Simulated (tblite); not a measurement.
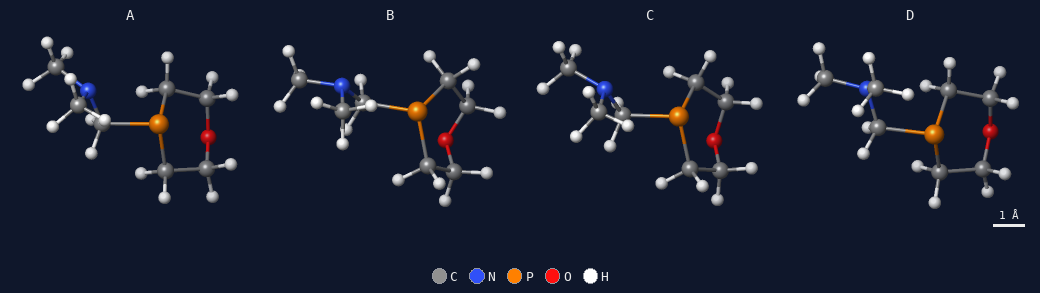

4 geometries from one relaxation of C7H16NOP, in shuffled order. Style: ball-and-stick. Shown at a tilt.

Method: tblite, GFN2-xTB geometry optimisation, gas phase. 

**Put them in the order of the run, from the start to the converged end.**

B, C, A, D. They are steps 0, 78, 131, 238, at +137.0 kJ/mol, +33.8 kJ/mol, +9.52 kJ/mol relative to the last. The energy falls by 137.0 kJ/mol in 238 geometry steps. An H atom moves most after the best rigid fit: 1.83 Å. Largest moves by element: H 1.83 Å, C 0.97 Å, O 0.87 Å, P 0.76 Å, N 0.30 Å. Some distances before and after: C–H 1.133 → 1.091 Å, C–O 1.367 → 1.408 Å, C–P 1.835 → 1.868 Å, C–C 1.500 → 1.530 Å. Among the angles between lasting bonds that change: C–P–C 107.2° → 94.1°, C–P–C 110.5° → 98.0°, C–P–C 107.1° → 98.8°. Groups turn about C–P by about 65°, C–N by about 35°, C–N by about 25°. Cost: 2 s on 1 thread of Arm Neoverse V2, on a shared host.
